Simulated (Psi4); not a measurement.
**SiN2H4F (SMILES N[Si](N)F), step by step**

Wanted: a geometry optimisation (doublet SiN2H4F, UPBE0/def2-SVPD), then a single-point energy (singlet SiN2H4F+, PBE0/def2-SVPD), then a structure relaxation (singlet SiN2H4F+, PBE0/def2-SVPD), then a single-point energy (singlet SiN2H4F−, PBE0/def2-SVPD), then a geometry optimisation (singlet SiN2H4F−, PBE0/def2-SVPD) of FH4N2Si. 

The calculation is run with Psi4 1.11.

**1. The system as given**

SiN2H4F has 8 atoms, charge 0, and is taken as a doublet. As SMILES, `N[Si](N)F`. The shape is that of a PBE0-D4/def2-TZVP optimisation. This is one conformer, not always the lowest. The run starts from this shape.

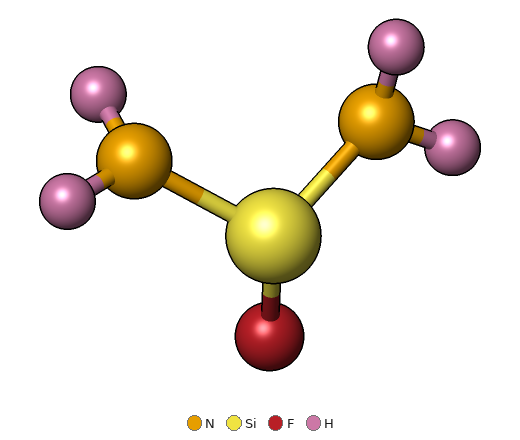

The structure, seen from a chosen angle (nitrogen amber, silicon yellow, fluorine red, hydrogen pink).

**2. A structure relaxation at UPBE0/def2-SVPD (density fitting) (run 1)**

Contents of fh4n2si.dat:

```
memory 1600 mb

molecule geom {
  0 2
  N     -0.814900     1.031500    -0.359900
  Si     0.517200    -0.020700    -0.581300
  N      0.780300    -0.793300     0.910700
  F      0.045300    -0.971200    -1.794000
  H     -1.331700     1.348900    -1.165000
  H     -0.763800     1.744700     0.350200
  H      1.648600    -1.254800     1.120500
  H      0.011100    -1.142300     1.463200
  symmetry c1
}

set basis def2-SVPD
set reference uks

e = opt("pbe0")
print_variables()
```

Command:

```bash
$ psi4 fh4n2si.dat fh4n2si.out -n 1
```

fh4n2si.out:

```text
[...]
  Running in c1 symmetry.
[...]
  Nuclear repulsion =  175.078560073209502
[...]
  Multiplicity = 2
[...]
  Nalpha       = 21
  Nbeta        = 20
[...]
    Number of basis functions: 119
[...]
   @DF-UKS iter   1:  -500.34606137042351   -1.47528e-01   8.19282e-03 DIIS/ADIIS
[...]
   @DF-UKS iter   8:  -500.74809341252109   -4.09273e-12   2.53931e-09 DIIS
[...]
   @S^2 Observed:                7.518711475E-01
[...]
  @DF-UKS Final Energy:  -500.74809341252109
   => Energetics <=
    Nuclear Repulsion Energy =            172.8325707961386684
    One-Electron Energy =               -1035.5006246888565329
    Two-Electron Energy =                 397.0417135616826840
    DFT Exchange-Correlation Energy =     -35.1217530814859629
    Empirical Dispersion Energy =           0.0000000000000000
    VV10 Nonlocal Energy =                  0.0000000000000000
    Total Energy =                       -500.7480934125210865
[...]
 Multipole Moments:
 ------------------------------------------------------------------------------------
     Multipole            Electronic (a.u.)      Nuclear  (a.u.)        Total (a.u.)
 ------------------------------------------------------------------------------------
 L = 1.  Multiply by 2.5417464519 to convert [e a0] to [Debye]
 Dipole X            :          0.9041202           -0.9729094           -0.0687892
 Dipole Y            :         -1.6849137            2.1352732            0.4503595
 Dipole Z            :         -4.1238309            4.9095323            0.7857014
 Magnitude           :                                                    0.9082303
[...]
  -Total Gradient:
     Atom            X                  Y                   Z
    ------   -----------------  -----------------  -----------------
       1        0.000002366299    -0.000080648874    -0.000021254213
       2        0.000031537635     0.000028790933     0.000117701278
       3        0.000054719213     0.000118016585     0.000011963965
       4        0.000036178618    -0.000030119452    -0.000019606953
       5        0.000020138666    -0.000002251145    -0.000015945443
       6       -0.000001639796    -0.000011396249     0.000047238167
       7        0.000029856942     0.000012132621     0.000029593251
       8       -0.000037543818    -0.000038924195     0.000017354750
[...]
    Final optimized geometry and variables:
    Molecular point group: c1
    Full point group: C1
    Geometry (in Angstrom), charge = 0, multiplicity = 2:
    N           -0.998788465074     1.235307197152     0.160490035028
    SI           0.343645896186     0.174312332220    -0.058284276302
    N            0.601587803699    -0.614584992170     1.442777842540
    F           -0.149751330432    -0.792608306026    -1.304402222506
    H           -1.524354203752     1.555528325981    -0.642744649000
    H           -0.972691560308     1.932330152047     0.893319212965
    H            1.471166860794    -1.076905613548     1.665053940600
    H           -0.171838505413    -0.932968278641     2.015108836291
  Variable Map:
  ----------------------------------------------------------------------------
[...]
```

Standard output:

```text
Optimizer: Optimization complete!
```

Wall time 71 s (1 thread of Intel Xeon Platinum 8488C (Sapphire Rapids), shared host); peak memory 0.83 GiB.

Step by step:

```
step  energy from the first frame kept (eV)  largest force (eV/Å)
   0                                 0.0000                1.2899
   1                                -0.0316                0.4251
   2                                -0.0348                0.1013
   3                                -0.0350                0.0216
   4                                -0.0350                0.0090
   5                                -0.0350                0.0067
```

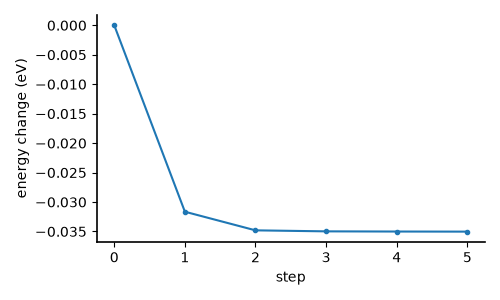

Energy along the run.

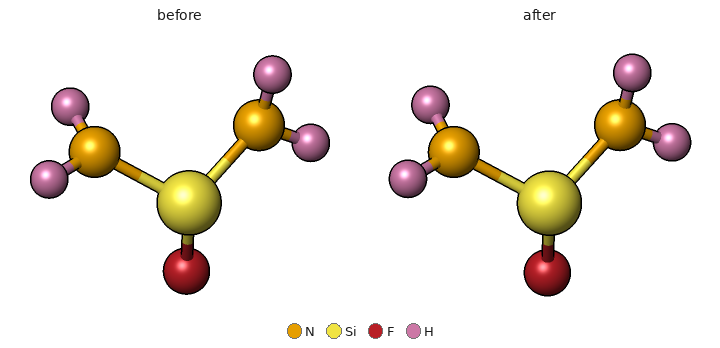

Before and after, at one scale.

After the run. Bond lengths: N1–Si2 1.725 Å, Si2–N3 1.715 Å, Si2–F4 1.653 Å, N1–H5 1.012 Å, N1–H6 1.012 Å, N3–H7 1.010 Å, N3–H8 1.013 Å. Angles: N1–Si2–N3 106.8°, N1–Si2–F4 102.9°, N3–Si2–F4 115.8°, Si2–N1–H5 119.9°, Si2–N1–H6 119.7°, Si2–N3–H7 122.2°, Si2–N3–H8 121.6°, H5–N1–H6 111.7°, H7–N3–H8 112.9°.

**3. The singlet cation: the energy at PBE0/def2-SVPD (density fitting) (run 2)**

Contents of fh4n2si.dat:

```
memory 1600 mb

molecule {
  1 1
  N     -1.54287823     1.97581071    -0.67372705
  Si     0.99395437    -0.02917737    -1.08714999
  N      1.48139410    -1.51997853     1.74944609
  F      0.06156917    -1.85639325    -3.44197173
  H     -2.53605403     2.58094259    -2.19162121
  H     -1.49356205     3.29299328     0.71111906
  H      3.12466026    -2.39363671     2.16948685
  H      0.01983079    -2.12163520     2.83099493
  units au
  symmetry c1
}

set globals {
  reference rks
}

result, w = energy('pbe0/def2-SVPD', return_wfn=True)
```

Command:

```bash
$ psi4 -i fh4n2si.dat -o fh4n2si.out -n 1
```

fh4n2si.out:

```text
[...]
  Running in c1 symmetry.
[...]
  Nuclear repulsion =  172.832583425609414
[...]
  Multiplicity = 1
[...]
  Nalpha       = 20
  Nbeta        = 20
[...]
    Number of basis functions: 119
[...]
   @DF-RKS iter   1:  -500.06512051603170    6.56073e-02   7.77305e-03 DIIS/ADIIS
[...]
   @DF-RKS iter  10:  -500.44812550534442   -5.48761e-08   5.24228e-07 DIIS
[...]
    Orbital Energies [Eh]
    ---------------------
    Doubly Occupied:
       1A    -66.607114     2A    -24.998217     3A    -14.653129
       4A    -14.617727     5A     -5.678022     6A     -4.019666
       7A     -4.015249     8A     -4.013111     9A     -1.409342
      10A     -1.123940    11A     -1.088472    12A     -0.800390
      13A     -0.758585    14A     -0.736491    15A     -0.705593
      16A     -0.689523    17A     -0.666470    18A     -0.643583
      19A     -0.554157    20A     -0.516166
[...]
  @DF-RKS Final Energy:  -500.44812550534442
   => Energetics <=
    Nuclear Repulsion Energy =            172.8325834256094140
    One-Electron Energy =               -1025.1879528690749339
    Two-Electron Energy =                 386.7682757312686590
    DFT Exchange-Correlation Energy =     -34.8610317931475819
    Empirical Dispersion Energy =           0.0000000000000000
    VV10 Nonlocal Energy =                  0.0000000000000000
    Total Energy =                       -500.4481255053444215
[...]
 Multipole Moments:
 ------------------------------------------------------------------------------------
     Multipole            Electronic (a.u.)      Nuclear  (a.u.)        Total (a.u.)
 ------------------------------------------------------------------------------------
 L = 1.  Multiply by 2.5417464519 to convert [e a0] to [Debye]
 Dipole X            :          1.4706196           -0.9729091            0.4977105
 Dipole Y            :         -1.0339445            2.1352734            1.1013289
 Dipole Z            :         -4.0377148            4.9095313            0.8718165
 Magnitude           :                                                    1.4902031
[...]
```

Run time: 8.1 s. Hardware: 1 thread of Intel Xeon Platinum 8488C (Sapphire Rapids), shared host; peak memory 0.77 GiB.

**4. The singlet cation: a structure relaxation at PBE0/def2-SVPD (density fitting) (run 3)**

Contents of calc.py:

```python
import psi4

psi4.set_memory(1600000000)
psi4.set_num_threads(1)
psi4.core.set_output_file('psi4.out', False)

m = psi4.geometry("""
1 1
N
Si 1 1.725022
N 2 1.71525 1 106.79379
F 2 1.65263 3 115.82757 1 -113.89327
H 1 1.011903 2 119.87829 4 -36.4805
H 1 1.011712 5 111.73721 2 147.59822
H 3 1.009611 2 122.19508 4 84.20617
H 3 1.013468 7 112.89937 2 159.72642
symmetry c1
""")

psi4.set_options(dict(reference='rks', geom_maxiter=50))

energy_value = psi4.optimize("pbe0/def2-SVPD")
print('E =', round(energy_value, 9))
print(m.to_string(dtype='xyz', units='Angstrom'))
for k, v in sorted(psi4.core.scalar_variables().items()):
    print(f'{k:45s} {v:18.10f}')
```

Command:

```bash
$ python calc.py
```

psi4.out:

```text
[...]
  Running in c1 symmetry.
[...]
  Nuclear repulsion =  172.832571313230289
[...]
  Multiplicity = 1
[...]
  Nalpha       = 20
  Nbeta        = 20
[...]
    Number of basis functions: 119
[...]
   @DF-RKS iter   1:  -500.06512039138164    6.56066e-02   7.77305e-03 ADIIS/DIIS
[...]
   @DF-RKS iter   6:  -500.51043392079418   -2.16005e-12   5.29126e-09 DIIS
[...]
    Orbital Energies [Eh]
    ---------------------
    Doubly Occupied:
       1A    -66.582731     2A    -25.015149     3A    -14.634892
       4A    -14.634875     5A     -5.659788     6A     -4.000356
       7A     -3.998493     8A     -3.994894     9A     -1.442595
      10A     -1.128216    11A     -1.106382    12A     -0.811378
      13A     -0.765377    14A     -0.755867    15A     -0.722073
      16A     -0.713458    17A     -0.695425    18A     -0.670909
      19A     -0.568991    20A     -0.529046
[...]
  @DF-RKS Final Energy:  -500.51043392079418
   => Energetics <=
    Nuclear Repulsion Energy =            176.8908123984626002
    One-Electron Energy =               -1033.1105494856367386
    Two-Electron Energy =                 390.6398468514746014
    DFT Exchange-Correlation Energy =     -34.9305436850946407
    Empirical Dispersion Energy =           0.0000000000000000
    VV10 Nonlocal Energy =                  0.0000000000000000
    Total Energy =                       -500.5104339207941848
[...]
 Multipole Moments:
 ------------------------------------------------------------------------------------
     Multipole            Electronic (a.u.)      Nuclear  (a.u.)        Total (a.u.)
 ------------------------------------------------------------------------------------
 L = 1.  Multiply by 2.5417464519 to convert [e a0] to [Debye]
 Dipole X            :          0.0001151           -0.0002973           -0.0001822
 Dipole Y            :          3.4320355           -4.7652595           -1.3332240
 Dipole Z            :          1.7199649           -2.3882773           -0.6683124
 Magnitude           :                                                    1.4913510
[...]
  -Total Gradient:
     Atom            X                  Y                   Z
    ------   -----------------  -----------------  -----------------
       1        0.000000155262     0.000014736438     0.000009463489
       2        0.000004989153    -0.000009740989     0.000006372211
       3        0.000006856361    -0.000021201925    -0.000048386831
       4        0.000002551279     0.000007643286     0.000006688071
       5       -0.000005881859     0.000005614212    -0.000005629558
       6        0.000000883105    -0.000006279016    -0.000002682422
       7       -0.000009705372     0.000020417939     0.000007039885
       8        0.000000287001    -0.000004793388     0.000028886015
[...]
    Final optimized geometry and variables:
    Molecular point group: c1
    Full point group: C1
    Geometry (in Angstrom), charge = 1, multiplicity = 1:
    N
    SI            1    1.642963
    N             2    1.642964      1  126.760394
    F             2    1.577688      3  116.611721      1  179.995198
    H             1    1.016781      2  121.954866      4   -0.012149
    H             1    1.015437      5  113.670828      2  179.991111
    H             3    1.016796      2  121.909811      4    0.037439
    H             3    1.015412      7  113.667233      2 -179.977074
[...]
```

Wall time 95 s (1 thread of Intel Xeon Platinum 8488C (Sapphire Rapids), shared host); peak memory 0.84 GiB.

The path in brief:

```
step  energy from the first frame kept (eV)  largest force (eV/Å)
   0                                 0.0000                5.3705
   1                                -0.8054                3.2563
   2                                -1.2460                1.3111
   3                                -1.4471                0.5629
   4                                -1.5846                0.2152
   5                                -1.6512                0.4274
   6                                -1.6768                0.3609
   7                                -1.6914                0.1240
   8                                -1.6951                0.0462
   9                                -1.6955                0.0115
  10                                -1.6955                0.0054
  11                                -1.6955                0.0027
```

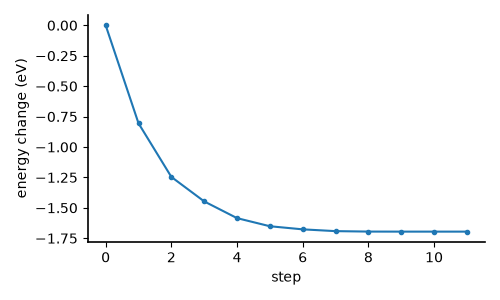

Energy along the run.

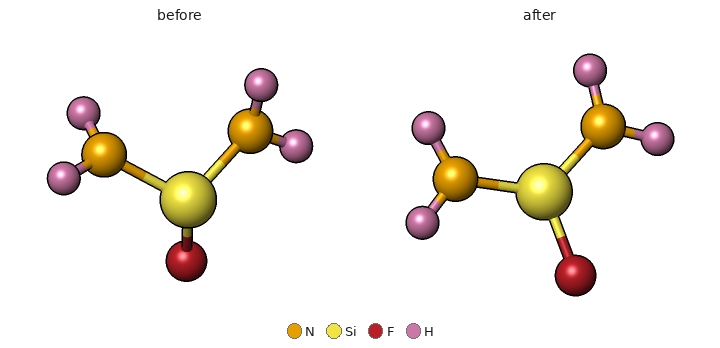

Before and after, at one scale.

After the run. Bond lengths: N1–Si2 1.643 Å, Si2–N3 1.643 Å, Si2–F4 1.578 Å, N1–H5 1.017 Å, N1–H6 1.015 Å, N3–H7 1.017 Å, N3–H8 1.015 Å. Angles: N1–Si2–N3 126.8°, N1–Si2–F4 116.6°, N3–Si2–F4 116.6°, Si2–N1–H5 122.0°, Si2–N1–H6 124.4°, Si2–N3–H7 121.9°, Si2–N3–H8 124.4°, H5–N1–H6 113.7°, H7–N3–H8 113.7°.

**5. The singlet anion: the energy at PBE0/def2-SVPD (density fitting) (run 4)**

Contents of calc.dat:

```
memory 1.6 GB

molecule mol {
  -1 1
  N     -1.54287823     1.97581071    -0.67372705
  Si     0.99395437    -0.02917737    -1.08714999
  N      1.48139410    -1.51997853     1.74944609
  F      0.06156917    -1.85639325    -3.44197173
  H     -2.53605403     2.58094259    -2.19162121
  H     -1.49356205     3.29299328     0.71111906
  H      3.12466026    -2.39363671     2.16948685
  H      0.01983079    -2.12163520     2.83099493
  units bohr
  symmetry c1
}

set globals {
  basis def2-SVPD
}

e_tot = energy("pbe0")
```

Command:

```bash
$ psi4 calc.dat calc.out -n 1
```

calc.out:

```text
[...]
  Running in c1 symmetry.
[...]
  Nuclear repulsion =  172.832583425609414
[...]
  Multiplicity = 1
[...]
  Nalpha       = 21
  Nbeta        = 21
[...]
    Number of basis functions: 119
[...]
   @DF-RKS iter   1:  -500.22801896564476   -9.72912e-02   8.91808e-03 ADIIS/DIIS
[...]
   @DF-RKS iter   9:  -500.75799177226327   -2.95546e-08   7.33314e-07 DIIS
[...]
    Orbital Energies [Eh]
    ---------------------
    Doubly Occupied:
       1A    -66.057725     2A    -24.546272     3A    -14.188548
       4A    -14.186194     5A     -5.135610     6A     -3.475392
       7A     -3.473277     8A     -3.470388     9A     -0.967899
      10A     -0.687506    11A     -0.666804    12A     -0.357826
      13A     -0.332694    14A     -0.321293    15A     -0.270058
      16A     -0.255163    17A     -0.231436    18A     -0.209933
      19A     -0.116208    20A     -0.100865    21A      0.049429
[...]
  @DF-RKS Final Energy:  -500.75799177226327
   => Energetics <=
    Nuclear Repulsion Energy =            172.8325834256094140
    One-Electron Energy =               -1044.1003649409965419
    Two-Electron Energy =                 405.7922513098123432
    DFT Exchange-Correlation Energy =     -35.2824615666884966
    Empirical Dispersion Energy =           0.0000000000000000
    VV10 Nonlocal Energy =                  0.0000000000000000
    Total Energy =                       -500.7579917722632672
[...]
 Multipole Moments:
 ------------------------------------------------------------------------------------
     Multipole            Electronic (a.u.)      Nuclear  (a.u.)        Total (a.u.)
 ------------------------------------------------------------------------------------
 L = 1.  Multiply by 2.5417464519 to convert [e a0] to [Debye]
 Dipole X            :         -0.2195726           -0.9729091           -1.1924817
 Dipole Y            :         -2.2593905            2.1352734           -0.1241170
 Dipole Z            :         -4.1626797            4.9095313            0.7468517
 Magnitude           :                                                    1.4125172
[...]
```

It took 7.5 s on 1 thread of Intel Xeon Platinum 8488C (Sapphire Rapids), shared host; peak memory 0.77 GiB.

(Continued in part 2 of 2.)
